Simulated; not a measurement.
## Nudged elastic band of GeNH$_{5}$F

The run: nudged elastic band of GeNH$_{5}$F, multiplicity 2. Method and program: UKS PBE0-D4/def2-mTZVP.

It belongs to a series of runs on one base structure; here: band between the two ends. Figures and captions count atoms from 1; the log counts them from 0 in places.

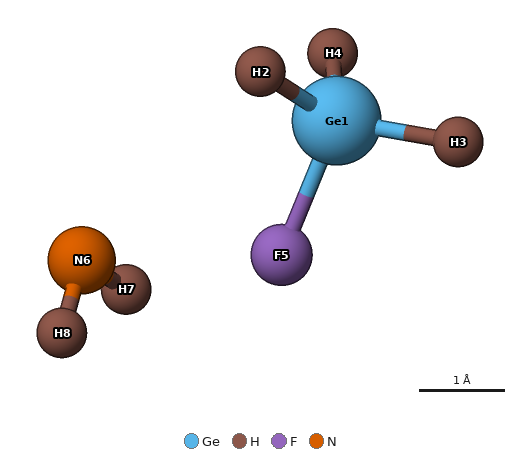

Fig. 1: The input geometry (ball-and-stick view, seen at a tilt; atoms are numbered from 1 in the order of the input). Sticks mark near contacts.

Results in brief:

- outcome: converged
- highest image above the start: 0.082 eV
- highest image above the end: 1.433 eV
- hardware: 4 threads of AMD EPYC (Zen 3), 32 GiB of memory available, shared host
- wall time: 5.1 min (CPU time 18 min)
- peak memory: 0.26 GiB

Notes:

Whether the highest image is a saddle point, and of what order, was not checked.

The input:
```yaml
crystal:
  periodic: [false, false, false]
  atoms:
    - { symbol: Ge, position_ang: [0.042227, 0.341259, -0.097837] }
    - { symbol: H, position_ang: [0.416316, 1.400674, 0.940155] }
    - { symbol: H, position_ang: [1.230724, -0.106804, -0.957645] }
    - { symbol: H, position_ang: [-1.175459, 0.728537, -0.94536] }
    - { symbol: F, position_ang: [-0.444947, -1.084923, 0.806182] }
    - { symbol: "N", position_ang: [-0.056196, -0.038471, 3.652495] }
    - { symbol: H, position_ang: [-0.424693, -0.710534, 2.966589] }
    - { symbol: H, position_ang: [0.352327, -0.635839, 4.383622] }
magnetization:
  spin_polarized: true
  initial_magnetization: 1
basis:
  gaussian: { orbitals: def2-mTZVP }
hamiltonian:
  xc: pbe0
  dispersion: d4
neb:
  order_check: false
  images: 5
  f_tol: 0.05
  max_iterations: 60
  final_atoms:
    - { symbol: Ge, position_ang: [-0.16444988, -0.40939605, 0.18275418] }
    - { symbol: H, position_ang: [1.00160951, -0.40705796, 2.98793856] }
    - { symbol: H, position_ang: [1.09479309, 0.48318729, 0.02284548] }
    - { symbol: H, position_ang: [-1.44792629, 0.44283803, 0.36874377] }
    - { symbol: F, position_ang: [-0.37819115, -1.05348945, -1.46888386] }
    - { symbol: "N", position_ang: [0.17072553, 0.05872497, 2.63731731] }
    - { symbol: H, position_ang: [-0.61464763, -0.27174332, 3.18916891] }
    - { symbol: H, position_ang: [0.27838582, 1.0508355, 2.82831665] }
  initial_path:
    images:
      - { positions_ang: [[0.042227, 0.341259, -0.097837], [0.416316, 1.400674, 0.940155], [1.230724, -0.106804, -0.957645], [-1.175459, 0.728537, -0.94536], [-0.444947, -1.084923, 0.806182], [-0.056196, -0.038471, 3.652495], [-0.424693, -0.710534, 2.966589], [0.352327, -0.635839, 4.383622]] }
      - { positions_ang: [[0.01147987, 0.24372603, -0.06455257], [0.2827711, 0.92849617, 1.22665652], [1.28314237, -0.01311501, -0.82606485], [-1.07947257, 0.91044345, -0.77699534], [-0.55012765, -1.17514972, 0.34327028], [-0.01569131, -0.04718321, 3.48762297], [-0.40117033, -0.77031448, 3.20248688], [0.40936753, -0.18300422, 4.15577711]] }
      - { positions_ang: [[-0.01926727, 0.14619307, -0.03126813], [0.1492262, 0.45631834, 1.51315804], [1.33556074, 0.08057397, -0.6944847], [-0.98348615, 1.0923499, -0.60863068], [-0.6553083, -1.26537644, -0.11964145], [0.02481337, -0.05589542, 3.32275094], [-0.37764765, -0.83009497, 3.43838475], [0.46640805, 0.26983055, 3.92793223]] }
      - { positions_ang: [[-0.0500144, 0.0486601, 0.0020163], [0.01568131, -0.01585949, 1.79965956], [1.38797911, 0.17426296, -0.56290455], [-0.88749972, 1.27425635, -0.44026602], [-0.76048896, -1.35560316, -0.58255317], [0.06531806, -0.06460763, 3.15787891], [-0.35412498, -0.88987545, 3.67428263], [0.52344858, 0.72266533, 3.70008734]] }
      - { positions_ang: [[-0.08815956, -0.10402528, 0.06226226], [0.34432404, -0.14625898, 2.19575256], [1.29025044, 0.27723774, -0.36765454], [-1.07430858, 0.99711691, -0.17059609], [-0.63305635, -1.25489859, -0.87799673], [0.10045389, -0.02349676, 2.98435838], [-0.44096586, -0.68383141, 3.51257806], [0.44176099, 0.83205538, 3.40949711]] }
      - { positions_ang: [[-0.12630472, -0.25671067, 0.12250822], [0.67296677, -0.27665847, 2.59184556], [1.19252177, 0.38021252, -0.17240453], [-1.26111743, 0.71997747, 0.09907384], [-0.50562375, -1.15419402, -1.17344029], [0.13558971, 0.0176141, 2.81083784], [-0.52780675, -0.47778737, 3.35087348], [0.3600734, 0.94144544, 3.11890688]] }
      - { positions_ang: [[-0.16444988, -0.40939605, 0.18275418], [1.00160951, -0.40705796, 2.98793856], [1.09479309, 0.48318729, 0.02284548], [-1.44792629, 0.44283803, 0.36874377], [-0.37819115, -1.05348945, -1.46888386], [0.17072553, 0.05872497, 2.63731731], [-0.61464763, -0.27174332, 3.18916891], [0.27838582, 1.0508355, 2.82831665]] }
```

Run as:
```bash
dft run input.yaml --threads 4 --pin off --max-ram 5120MiB --backend cpu --events-out ev --progress --plain --runs-dir out
```

The program's output:
```
Engine: dft, x86_64-unknown-linux-gnu
Functional definition: PBE0
  parameter a = 0.25
  parameter kappa = 0.804
  parameter beta = 0.06672455060314922
  exchange = (1 - a)*pbe_x(kappa = kappa, mu = beta*pi^2/3) + a*exact_x
  correlation = pbe_c(beta = beta)
870 factors; integrals over basis functions are off by at most 5.8e-4 eV
mean field evaluation 1: about -60790.9948 eV, gradient 3.5e1 eV
mean field evaluation 2: about -60787.0807 eV, gradient 5.1e1 eV
mean field evaluation 4: about -60794.9841 eV, gradient 1.7e0 eV
mean field evaluation 8: about -60795.0066 eV, gradient 5.8e-2 eV
mean field evaluation 16: about -60795.0067 eV, gradient 1.5e-4 eV
mean field -60795.00667928 eV, -2234.1752871279 hartree, gradient 1.2e-5 eV, S^2 0.753386; 0 other end points of the search recorded, 0 dependent functions left out
the calculation of the forces begins
reference -60795.00670718 eV, -2234.1752881532 hartree; 27, 26 occupied and 62, 63 virtual orbitals, 870 factors
870 factors; integrals over basis functions are off by at most 9.1e-4 eV
mean field evaluation 32: about -60796.3443 eV, gradient 3.1e-3 eV
mean field -60796.34429319 eV, -2234.2244435326 hartree, gradient 4.0e-5 eV, S^2 0.751427; 0 other end points of the search recorded, 0 dependent functions left out
[... from here on the field's lines of each further geometry are left out, up to the last ...]
NEB iter   1: max|band force component| = 4.879e1 eV/Å  barrier→ = 6.5420 eV  barrier← = 7.8924 eV  Δτ_max = 0.1955 Å  (263 SCF iters)
NEB iter   2: max|band force component| = 4.908e0 eV/Å  barrier→ = 0.5215 eV  barrier← = 1.8718 eV  Δτ_max = 0.2000 Å  (188 SCF iters)
NEB iter   3: max|band force component| = 3.246e0 eV/Å  barrier→ = 0.1717 eV  barrier← = 1.5221 eV  Δτ_max = 0.2000 Å  (173 SCF iters)
NEB iter   4: max|band force component| = 1.542e0 eV/Å  barrier→ = 0.1395 eV  barrier← = 1.4899 eV  Δτ_max = 0.2000 Å  (162 SCF iters)
NEB iter   5: max|band force component| = 1.289e0 eV/Å  barrier→ = 0.1910 eV  barrier← = 1.5413 eV  Δτ_max = 0.1215 Å  (169 SCF iters)
NEB iter   6: max|band force component| = 1.162e0 eV/Å  barrier→ = 0.1213 eV  barrier← = 1.4717 eV  Δτ_max = 0.0990 Å  (162 SCF iters)
NEB iter   7: max|band force component| = 7.183e-1 eV/Å  barrier→ = 0.1076 eV  barrier← = 1.4580 eV  Δτ_max = 0.1119 Å  (160 SCF iters)
NEB iter   8: max|band force component| = 3.186e-1 eV/Å  barrier→ = 0.0974 eV  barrier← = 1.4478 eV  CI = image 2  Δτ_max = 0.1992 Å  (161 SCF iters)
NEB iter   9: max|band force component| = 1.912e-1 eV/Å  barrier→ = 0.0925 eV  barrier← = 1.4428 eV  CI = image 2  Δτ_max = 0.1977 Å  (163 SCF iters)
NEB iter  10: max|band force component| = 7.619e-1 eV/Å  barrier→ = 0.0924 eV  barrier← = 1.4428 eV  CI = image 2  Δτ_max = 0.1007 Å  (163 SCF iters)
NEB iter  11: max|band force component| = 4.550e-1 eV/Å  barrier→ = 0.1013 eV  barrier← = 1.4516 eV  CI = image 2  Δτ_max = 0.1002 Å  (160 SCF iters)
NEB iter  12: max|band force component| = 4.320e-1 eV/Å  barrier→ = 0.0967 eV  barrier← = 1.4471 eV  CI = image 2  Δτ_max = 0.2000 Å  (159 SCF iters)
NEB iter  13: max|band force component| = 2.580e-1 eV/Å  barrier→ = 0.0904 eV  barrier← = 1.4407 eV  CI = image 2  Δτ_max = 0.2000 Å  (162 SCF iters)
NEB iter  14: max|band force component| = 2.331e-1 eV/Å  barrier→ = 0.0875 eV  barrier← = 1.4378 eV  CI = image 2  Δτ_max = 0.1929 Å  (164 SCF iters)
NEB iter  15: max|band force component| = 2.289e-1 eV/Å  barrier→ = 0.0842 eV  barrier← = 1.4346 eV  CI = image 2  Δτ_max = 0.1489 Å  (161 SCF iters)
NEB iter  16: max|band force component| = 1.542e-1 eV/Å  barrier→ = 0.0841 eV  barrier← = 1.4345 eV  CI = image 2  Δτ_max = 0.0952 Å  (163 SCF iters)
NEB iter  17: max|band force component| = 1.802e-1 eV/Å  barrier→ = 0.0841 eV  barrier← = 1.4344 eV  CI = image 2  Δτ_max = 0.0473 Å  (165 SCF iters)
NEB iter  18: max|band force component| = 1.698e-1 eV/Å  barrier→ = 0.0841 eV  barrier← = 1.4345 eV  CI = image 2  Δτ_max = 0.0477 Å  (164 SCF iters)
NEB iter  19: max|band force component| = 1.264e-1 eV/Å  barrier→ = 0.0835 eV  barrier← = 1.4338 eV  CI = image 2  Δτ_max = 0.0474 Å  (165 SCF iters)
NEB iter  20: max|band force component| = 8.865e-2 eV/Å  barrier→ = 0.0830 eV  barrier← = 1.4334 eV  CI = image 2  Δτ_max = 0.0472 Å  (163 SCF iters)
NEB iter  21: max|band force component| = 8.145e-2 eV/Å  barrier→ = 0.0827 eV  barrier← = 1.4331 eV  CI = image 2  Δτ_max = 0.0473 Å  (160 SCF iters)
NEB iter  22: max|band force component| = 7.211e-2 eV/Å  barrier→ = 0.0825 eV  barrier← = 1.4329 eV  CI = image 2  Δτ_max = 0.0473 Å  (158 SCF iters)
the calculation of the forces begins
reference -60796.23296645 eV, -2234.2203523502 hartree; 27, 26 occupied and 62, 63 virtual orbitals, 870 factors
870 factors; integrals over basis functions are off by at most 7.8e-4 eV
mean field evaluation 1024: about -60794.9319 eV, gradient 3.0e-1 eV
mean field -60794.93313515 eV, -2234.1725844309 hartree, gradient 2.5e-5 eV, S^2 0.753522; 1 other end points of the search recorded, 0 dependent functions left out
the calculation of the forces begins
reference -60794.93316302 eV, -2234.1725854553 hartree; 27, 26 occupied and 62, 63 virtual orbitals, 870 factors
NEB iter  23: max|band force component| = 4.967e-2 eV/Å  barrier→ = 0.0824 eV  barrier← = 1.4327 eV  CI = image 2  Δτ_max = 0.0000 Å  (313 SCF iters)
```

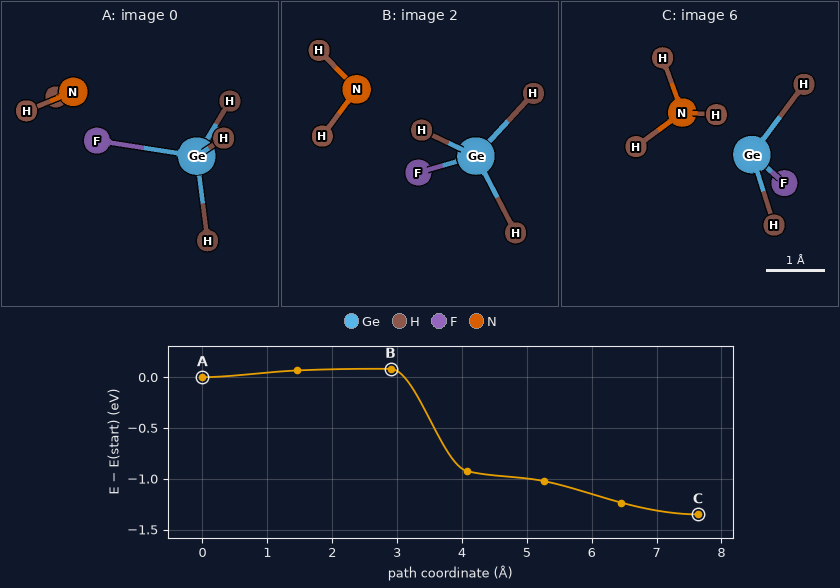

Fig. 2: Images of the last band (counted from 0; ball-and-stick, seen at a tilt) above the energy along the path; the line is a cubic interpolation that uses the forces. The highest image is number 2, 0.082 eV above the start and 1.433 eV above the end (the climbing image); the end lies 1.350 eV below the start. The path is 7.64 Å long. The band converged in 23 iterations.

```
Total energy: -60794.99826846 eV, -2234.1749780361 hartree
Atom 0 at    -0.032912     0.115092    -0.166554 Å, force     0.006901     0.014873     0.002072 eV/Å
Atom 1 at    -0.033947     0.029188     1.364770 Å, force    -0.000040     0.001082     0.010618 eV/Å
Atom 2 at     1.346309     0.474155    -0.736910 Å, force    -0.003661     0.001753    -0.002763 eV/Å
Atom 3 at    -1.140182     1.028410    -0.709540 Å, force     0.001378    -0.001607    -0.002404 eV/Å
Atom 4 at    -0.395704    -1.492531    -0.753748 Å, force    -0.004047    -0.015389    -0.007505 eV/Å
Atom 5 at     0.075048     0.303712     3.748654 Å, force     0.005533     0.002343    -0.001797 eV/Å
Atom 6 at    -0.746498    -0.257747     4.011429 Å, force     0.010950    -0.002037     0.001624 eV/Å
Atom 7 at     0.868185    -0.306379     3.990102 Å, force    -0.017012    -0.001017     0.000154 eV/Å
Dipole moment:     0.089494     0.055609     0.375531 e Å
this run last wrote the band of iteration 23 to [file]
```

The last band as extended XYZ (Å, eV, eV/Å):
```
8
Properties=species:S:1:pos:R:3:forces:R:3 image=0 energy=-60795.08060
Ge    0.0422    0.3413   -0.0978    0.0015   0.0095   0.0008
H     0.4163    1.4007    0.9402    0.0002  -0.0031  -0.0024
H     1.2307   -0.1068   -0.9576   -0.0009   0.0001  -0.0028
H    -1.1755    0.7285   -0.9454   -0.0016  -0.0012  -0.0021
F    -0.4449   -1.0849    0.8062   -0.0024  -0.0031   0.0020
N    -0.0562   -0.0385    3.6525    0.0125   0.0111   0.0090
H    -0.4247   -0.7105    2.9666    0.0044  -0.0138  -0.0053
H     0.3523   -0.6358    4.3836   -0.0137   0.0005   0.0008
8
Properties=species:S:1:pos:R:3:forces:R:3 image=1 energy=-60795.01399
Ge    0.0466    0.2364   -0.0931   -0.0055  -0.0168   0.0056
H     0.2638    0.8017    1.3151    0.0056   0.0178  -0.0015
H     1.3281    0.2067   -0.9374   -0.0009  -0.0045  -0.0044
H    -1.1185    0.9029   -0.8364   -0.0004  -0.0036  -0.0024
F    -0.4183   -1.4374    0.1424    0.0051   0.0220   0.0165
N    -0.1137    0.1488    3.6908    0.0004  -0.0049  -0.0002
H    -0.7864   -0.6066    3.5008    0.0067  -0.0062  -0.0078
H     0.7386   -0.3585    3.9660   -0.0109  -0.0039  -0.0059
8
Properties=species:S:1:pos:R:3:forces:R:3 image=2 energy=-60794.99824
Ge   -0.0329    0.1151   -0.1666    0.0069   0.0149   0.0021
H    -0.0339    0.0292    1.3648    0.0000   0.0011   0.0106
H     1.3463    0.4742   -0.7369   -0.0037   0.0018  -0.0028
H    -1.1402    1.0284   -0.7095    0.0014  -0.0016  -0.0024
F    -0.3957   -1.4925   -0.7537   -0.0040  -0.0154  -0.0075
N     0.0750    0.3037    3.7487    0.0055   0.0023  -0.0018
H    -0.7465   -0.2577    4.0114    0.0109  -0.0020   0.0016
H     0.8682   -0.3064    3.9901   -0.0170  -0.0010   0.0002
8
Properties=species:S:1:pos:R:3:forces:R:3 image=3 energy=-60796.00571
Ge   -0.0435    0.1063   -0.2914    0.0035  -0.0012  -0.0188
H     0.0187    0.0277    2.4560    0.0178   0.0189   0.2005
H     1.3564    0.4793   -0.8388    0.0004  -0.0013  -0.0178
H    -1.1787    1.0226   -0.8088   -0.0059  -0.0005  -0.0196
F    -0.3915   -1.4921   -0.9119   -0.0009   0.0008  -0.0291
N     0.0538    0.2283    3.4566   -0.0080  -0.0358  -0.1049
H    -0.7516   -0.2333    3.8684    0.0210   0.0106   0.0031
H     0.8767   -0.2449    3.8181   -0.0279   0.0085  -0.0134
8
Properties=species:S:1:pos:R:3:forces:R:3 image=4 energy=-60796.10353
Ge   -0.1525   -0.0253   -0.2176   -0.0004  -0.0073   0.0177
H     0.2515   -0.7246    2.7350    0.0238  -0.1254   0.0434
H     1.1681    0.6695   -0.6473   -0.0048   0.0008   0.0271
H    -1.4000    0.8167   -0.5950   -0.0016   0.0013   0.0224
F    -0.2522   -1.4673   -1.2211   -0.0029   0.0124  -0.0496
N     0.1039    0.1810    3.1633    0.0074   0.0347  -0.0581
H    -0.6925    0.0811    3.7840   -0.0210   0.0396  -0.0015
H     0.9139    0.3627    3.7469   -0.0005   0.0439  -0.0013
8
Properties=species:S:1:pos:R:3:forces:R:3 image=5 energy=-60796.31437
Ge   -0.1699   -0.2584    0.0279    0.0086  -0.0320   0.0465
H     0.5720   -0.8053    2.9513    0.0144  -0.0279   0.0463
H     0.9980    0.7284   -0.2489    0.0095  -0.0151   0.0784
H    -1.5333    0.4861   -0.0211    0.0141  -0.0116   0.0880
F    -0.2001   -1.2753   -1.4259   -0.0137   0.0384  -0.0448
N     0.1575    0.1123    2.8274    0.0149  -0.0149  -0.0736
H    -0.6856    0.1269    3.3940   -0.0277   0.0221  -0.0645
H     0.8017    0.7792    3.2434   -0.0201   0.0410  -0.0762
8
Properties=species:S:1:pos:R:3:forces:R:3 image=6 energy=-60796.43096
Ge   -0.1645   -0.4094    0.1828    0.0028   0.0122   0.0057
H     1.0016   -0.4071    2.9879    0.0037  -0.0019  -0.0001
H     1.0948    0.4832    0.0228    0.0056  -0.0078   0.0000
H    -1.4479    0.4428    0.3687   -0.0014  -0.0050   0.0062
F    -0.3782   -1.0535   -1.4689   -0.0051  -0.0070  -0.0269
N     0.1707    0.0587    2.6373   -0.0018   0.0104   0.0160
H    -0.6146   -0.2717    3.1892    0.0009  -0.0005  -0.0005
H     0.2784    1.0508    2.8283   -0.0048  -0.0005  -0.0004
```
